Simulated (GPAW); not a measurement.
# MgF (SMILES [F][Mg]) at 3 levels

Wanted: a comparison of 3 runs (UPBE/real-space grid, UPBEsol-D4/real-space grid, UPBE/dzp) of MgF. 

The calculation is run with GPAW 26.7.0.

3 further runs of the same task are left out: 3 set aside as unsound or not needed.

## 1. The structure to begin with

The species is MgF (2 atoms), meant as a doublet with charge 0. As SMILES, `[F][Mg]`. The shape comes from GFN2-xTB, which is rough for such elements, and wasn't checked as a minimum.

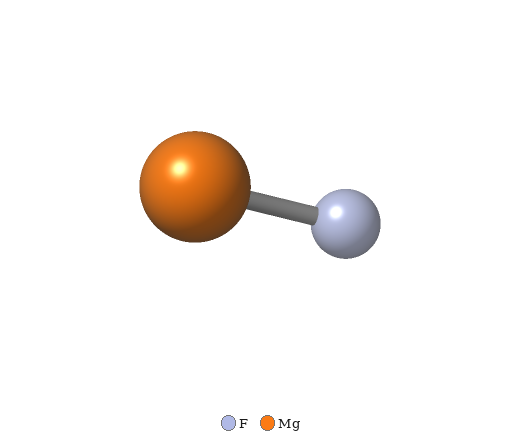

Viewed from a chosen angle; fluorine light blue, magnesium orange.

## 2. Energy and one-electron properties at UPBE/real-space grid (scalar-relativistic datasets) (run 1)

Input file calc.py:

```python
import numpy as np
from ase import Atoms
from ase.units import Debye
from gpaw import GPAW

atoms = Atoms(["F", "Mg"],
    positions=[[ -0.737340,   0.243260,  -0.382240],
               [  0.737340,  -0.243260,   0.382240]])
atoms.center(vacuum=5.5)
atoms.set_initial_magnetic_moments([0.5, 0.5])

calc = GPAW(mode="fd",
            h=0.18,
            xc="PBE",
            occupations={"name": "fermi-dirac", "width": 0.0, "fixmagmom": True},
            maxiter=150,
            symmetry="off",
            txt="-")
atoms.calc = calc

energy = atoms.get_potential_energy()
print(f"Energy = {energy:.5f} eV")
forces = atoms.get_forces()
print("Forces (eV/Ang)")
for symbol, f in zip(atoms.symbols, forces):
    print(f'{symbol:2} {f[0]:9.4f} {f[1]:9.4f} {f[2]:9.4f}')
dipole = atoms.get_dipole_moment() / Debye
print(f"Dipole: {np.linalg.norm(dipole):.3f} D")
print("Moments:", atoms.get_magnetic_moments().round(3))
```

Run with:

```console
$ python calc.py > calc.log
```

What it wrote:

```text
[...]
Number of symmetries: 1
[...]
  Number of IBZ points: 1
[...]
Spin-components: 2 (collinear spins)
Bands:           12
[...]
  Valence electrons: 17.0
[...]
  Grid points: [68 64 64]
  Charge: 0.0  # |e|
[...]
    cutoffs:
[...]
occupation numbers:
  Fixed magnetic moment: 1.000
[...]
xc functional:
  name: PBE with 2 nearest neighbor stencil
[...]
|iter     |     time |      energy | eigst |  dens |  magmom |
[...]
|iter:   1| 00:00:04 |   -6.947472 | +0.59 |       |  +0.9554|
[...]
|iter:  13| 00:00:30 |   -5.720598c| -7.47c| -5.52c|  +1.0000|
Converged in 13 steps
[...]
Energy contributions relative to reference atoms: (reference = -8163.725674)
Energy contributions:
  Kinetic:           5.638465
  Coulomb:          -4.389908
  Zero:              0.208315
  External:          0.000000
  Xc:               -7.177471
  Entropy:           0.000000
  Spinorbit:         0.000000
  ----------------------------
  Free energy:      -5.720598
  Extrapolated:     -5.720598
dipole moment: (0.543829, -0.180612, 0.283147)  # |e|*Ang
Total magnetic moment: (0.000000, 0.000000, 1.000000)
Local magnetic moments
|        x |        y |        z |
|----------|----------|----------|
| 0.000000 | 0.000000 | 0.030322 |  # F    0
| 0.000000 | 0.000000 | 0.156896 |  # Mg   1
Fermi levels: -2.439, -4.098
Eigenvalues  # (at kpt = [0.000, 0.000, 0.000])
| band index |      eig [eV] | occ [0-1] |      eig [eV] | occ [0-1] |
|------------|---------------|-----------|---------------|-----------|
|          0 |       -80.661 |     1.000 |       -80.557 |     1.000 |
|          1 |       -47.495 |     1.000 |       -47.393 |     1.000 |
|          2 |       -47.495 |     1.000 |       -47.393 |     1.000 |
|          3 |       -47.362 |     1.000 |       -47.238 |     1.000 |
|          4 |       -26.434 |     1.000 |       -26.362 |     1.000 |
|          5 |        -8.554 |     1.000 |        -8.399 |     1.000 |
|          6 |        -7.813 |     1.000 |        -7.782 |     1.000 |
|          7 |        -7.811 |     1.000 |        -7.781 |     1.000 |
|          8 |        -4.834 |     1.000 |        -3.363 |     0.000 |
|          9 |        -1.515 |     0.000 |        -0.317 |     0.000 |
|         10 |        -1.514 |     0.000 |        -0.312 |     0.000 |
|         11 |        -0.365 |     0.000 |         0.439 |     0.000 |
Gap: 1.847 eV
Transition (v -> c):
[...]
Force computation time: 0.063  # s
Forces (eV/Ang)
F    -0.8466    0.3766   -0.4592
Mg    0.8368   -0.2604    0.4387
Dipole: 3.070 D
Moments: [0.03  0.157]
```

Wall time 31 s (1 thread of Arm Neoverse V2, shared host); peak memory 0.89 GiB.

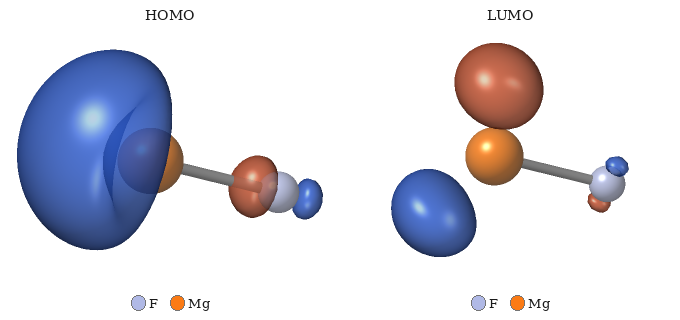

Frontier orbitals of this run (spin up), surfaces at ±0.2 Å^-3/2.

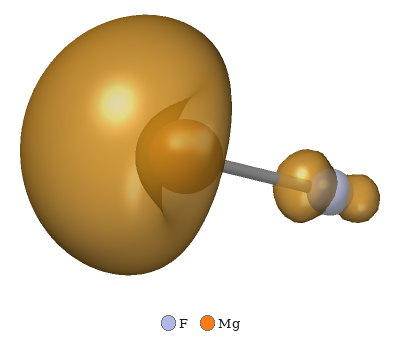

Spin density, surfaces at ±0.03 e/Å³.

## 3. The charge distribution at UPBEsol-D4/real-space grid (scalar-relativistic datasets) (run 2)

Input file sp.py:

```python
from ase.calculators.mixing import SumCalculator
from ase.io.zmatrix import parse_zmatrix
from dftd4.ase import DFTD4
from gpaw import GPAW, setup_paths
from gpaw.analyse.hirshfeld import HirshfeldPartitioning
from gpaw.atom.configurations import parameters
from gpaw.atom.generator import Generator

# Atomic positions
zmat = """
F
Mg 1 r2
"""
values = dict(r2=1.730842)
mol = parse_zmatrix(zmat, defs=values)
mol.set_cell([14.0, 14.0, 14.0])
mol.center()
mol.set_initial_magnetic_moments([1 / len(mol)] * len(mol))

# Generate the setups first
for symbol in ['F', 'Mg']:
    Generator(symbol, xcname='PBEsol', scalarrel=True, nofiles=True, txt=None).run(**parameters[symbol])
setup_paths.insert(0, '.')

# GPAW settings
calc = GPAW(mode='fd',
            h=0.18,
            xc='PBEsol',
            occupations={'name': 'fermi-dirac', 'width': 0.0, 'fixmagmom': True},
            maxiter=150,
            symmetry='off',
            legacy_gpaw=True,
            txt='-')
mol.calc = SumCalculator([DFTD4(method='PBEsol'), calc])

energy = mol.get_potential_energy()
print(f'Energy                  {energy:.5f} eV')
forces = mol.get_forces()
print('Forces (eV/Ang)')
for symbol, f in zip(mol.symbols, forces):
    print(f'{symbol:2} {f[0]:9.4f} {f[1]:9.4f} {f[2]:9.4f}')
print('Moments:', calc.get_magnetic_moments(mol).round(3))
hirshfeld = HirshfeldPartitioning(calc)
charges = hirshfeld.get_charges()
volumes = hirshfeld.get_effective_volume_ratios()
for symbol, q, v in zip(mol.symbols, charges, volumes):
    print(f'{symbol:2} charge {q:7.3f}  volume ratio {v:6.3f}')
```

Run with:

```console
$ python sp.py > sp.log
```

What it wrote:

```text
[...]
    cutoffs:
[...]
  Total Charge: 0.000000
[...]
Number of atoms: 2
[...]
Number of bands in calculation: 12
Number of valence electrons: 17
[...]
iter:   1 hh:mm:ss    -7.025833                   +0.9569
[...]
iter:  17 hh:mm:ss    -5.869904c  -7.56c -5.39c   +1.0000
Converged after 17 iterations.
Dipole moment: (0.638134, 0.000000, -0.000000) |e|*Ang
Total magnetic moment: (0.000000, 0.000000, 1.000000)
Local magnetic moments:
   0 F  ( 0.000000,  0.000000,  0.026862)
   1 Mg ( 0.000000,  0.000000,  0.158247)
Energy contributions relative to reference atoms: (reference = -8143.698476)
Kinetic:         +5.341486
Potential:       -4.153196
External:        +0.000000
XC:              -7.261786
Entropy (-ST):   +0.000000
Local:           +0.203593
SIC:             +0.000000
--------------------------
Free energy:     -5.869904
Extrapolated:    -5.869904
Spin contamination: 0.003910 electrons
                   Up                     Down
 Band  Eigenvalues  Occupancy  Eigenvalues  Occupancy
    0    -80.37015    1.00000    -80.27899    1.00000
    1    -47.39943    1.00000    -47.30442    1.00000
    2    -47.39943    1.00000    -47.30442    1.00000
    3    -47.27074    1.00000    -47.15561    1.00000
    4    -26.29653    1.00000    -26.23254    1.00000
    5     -8.55087    1.00000     -8.39902    1.00000
    6     -7.80519    1.00000     -7.77048    1.00000
    7     -7.80519    1.00000     -7.77048    1.00000
    8     -4.81219    1.00000     -3.29713    0.00000
    9     -1.51637    0.00000     -0.32857    0.00000
   10     -1.51637    0.00000     -0.32857    0.00000
   11     -0.36277    0.00000      0.39643    0.00000
Fermi levels: -2.40675, -4.05466
[...]
Forces (eV/Ang)
F    -0.6018    0.0000    0.0000
Mg    0.8266    0.0000    0.0000
Moments: [0.027 0.158]
F  charge  -0.389  volume ratio  1.097
Mg charge   0.398  volume ratio  0.879
```

Run time: 64 s. Hardware: 1 thread of Arm Neoverse V2, shared host; peak memory 1.2 GiB.

Atomic charges (e):

```csv
atom,Hirshfeld
F1,-0.389
Mg2,+0.398
```

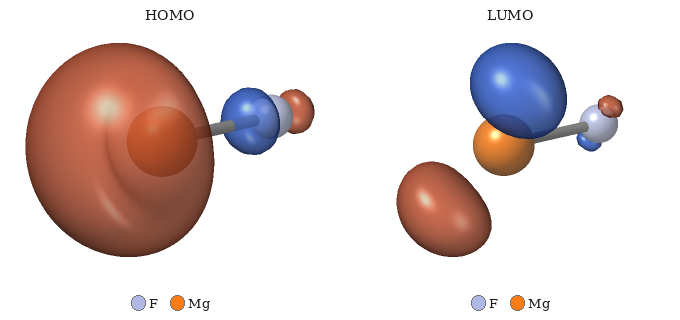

Frontier orbitals of this run (spin up), surfaces at ±0.2 Å^-3/2.

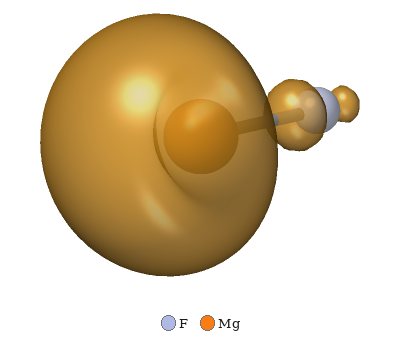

Spin density, surfaces at ±0.03 e/Å³.

## 4. Energy and one-electron properties at UPBE/dzp (scalar-relativistic datasets) (run 3)

Input file calc.py:

```python
import numpy as np
from ase.io.zmatrix import parse_zmatrix
from ase.units import Debye
from gpaw import GPAW

# Atomic positions
atoms = parse_zmatrix("""
F
Mg 1 1.730842
""")
atoms.center(vacuum=5.5)
atoms.set_initial_magnetic_moments([0.5, 0.5])

# DFT calculator
gpaw_calc = GPAW(mode="lcao",
                 xc="PBE",
                 basis="dzp",
                 occupations={"name": "fermi-dirac", "width": 0.0, "fixmagmom": True},
                 h=0.18,
                 maxiter=150,
                 symmetry="off",
                 txt="-")
atoms.calc = gpaw_calc

energy = atoms.get_potential_energy()
print(f"Energy = {energy:.5f} eV")
forces = atoms.get_forces()
print("Forces (eV/Ang)")
for symbol, f in zip(atoms.symbols, forces):
    print(f'{symbol:2} {f[0]:9.4f} {f[1]:9.4f} {f[2]:9.4f}')
dipole = atoms.get_dipole_moment() / Debye
print(f"Dipole = {np.linalg.norm(dipole):.3f} D")
print("Moments:", atoms.get_magnetic_moments().round(3))
```

Run with:

```console
$ python calc.py
```

What it wrote:

```text
[...]
Number of symmetries: 1
[...]
  Number of IBZ points: 1
[...]
basis functions: 32
Spin-components: 2 (collinear spins)
Bands:           12
[...]
  Valence electrons: 17.0
[...]
  Grid points: [72 60 60]
  Charge: 0.0  # |e|
[...]
    cutoffs:
[...]
occupation numbers:
  Fixed magnetic moment: 1.000
[...]
xc functional:
  name: PBE with 2 nearest neighbor stencil
[...]
|iter     |     time |      energy | eigst |  dens |  magmom |
[...]
|iter:   1| 00:00:04 |   -5.256565 |      c|       |  +1.0056|
[...]
|iter:  10| 00:00:12 |   -4.351392c|      c| -4.95c|  +1.0000|
Converged in 10 steps
[...]
Energy contributions relative to reference atoms: (reference = -8163.725674)
Energy contributions:
  Kinetic:          16.018389
  Coulomb:         -12.160632
  Zero:              0.259734
  External:          0.000000
  Xc:               -8.468883
  Entropy:           0.000000
  Spinorbit:         0.000000
  ----------------------------
  Free energy:      -4.351392
  Extrapolated:     -4.351392
dipole moment: (0.559830, -0.000000, -0.000000)  # |e|*Ang
Total magnetic moment: (0.000000, 0.000000, 1.000012)
Local magnetic moments
|        x |        y |        z |
|----------|----------|----------|
| 0.000000 | 0.000000 | 0.030775 |  # F    0
| 0.000000 | 0.000000 | 0.163542 |  # Mg   1
Fermi levels: -2.150, -3.901
Eigenvalues  # (at kpt = [0.000, 0.000, 0.000])
| band index |      eig [eV] | occ [0-1] |      eig [eV] | occ [0-1] |
|------------|---------------|-----------|---------------|-----------|
|          0 |       -80.294 |     1.000 |       -80.191 |     1.000 |
|          1 |       -47.105 |     1.000 |       -47.002 |     1.000 |
|          2 |       -47.105 |     1.000 |       -47.002 |     1.000 |
|          3 |       -46.994 |     1.000 |       -46.862 |     1.000 |
|          4 |       -25.963 |     1.000 |       -25.887 |     1.000 |
|          5 |        -8.075 |     1.000 |        -7.886 |     1.000 |
|          6 |        -7.217 |     1.000 |        -7.184 |     1.000 |
|          7 |        -7.217 |     1.000 |        -7.184 |     1.000 |
|          8 |        -4.585 |     1.000 |        -3.218 |     0.000 |
|          9 |        -1.082 |     0.000 |        -0.221 |     0.000 |
|         10 |        -1.082 |     0.000 |        -0.221 |     0.000 |
|         11 |         0.668 |     0.000 |         1.201 |     0.000 |
Gap: 2.136 eV
Transition (v -> c):
[...]
Force computation time: 0.138  # s
Forces (eV/Ang)
F    -1.1616    0.0000    0.0000
Mg    1.2001    0.0000    0.0000
Dipole = 2.689 D
Moments: [0.031 0.164]
```

Wall time 13 s (1 thread of Arm Neoverse V2, shared host); peak memory 0.91 GiB.

## 5. All runs side by side

| run | level | vacuum round the molecule | box rule | energy (Eh) | dipole moment (D) | HOMO energy (eV) | LUMO energy (eV) | wall time |
| --- | --- | --- | --- | --- | --- | --- | --- | --- |
| 1 | UPBE/real-space grid (scalar-relativistic datasets) | 5.5 | center | -300.221613 | 3.07 | -4.83 | -3.36 | 31 s |
| 2 | UPBEsol-D4/real-space grid (scalar-relativistic datasets) | 6 | cube | -299.491299 | 3.07 | -4.81 | -3.30 | 64 s |
| 3 | UPBE/dzp (scalar-relativistic datasets) | 5.5 | center | -300.171296 | 2.69 | -4.58 | -3.22 | 13 s |

## 6. Outcome

| quantity | value |
| --- | --- |
| run 3: energy as printed (from the program's reference atoms) | -4.3514 eV |
| run 3: dipole moment | 2.69 D |
| run 3: HOMO energy (highest over α and β) | -4.58 eV |
| run 3: LUMO energy (lowest over α and β) | -3.22 eV |
| run 3: largest force on an atom | 1.200 eV/Å |

**Reading.** The dipole moment (its size) runs from 2.69 D (UPBE/dzp) to 3.07 D (UPBE/real-space grid). Totals of different functionals can't be ranked against each other. All runs together took 1.8 min, the longest 64 s.
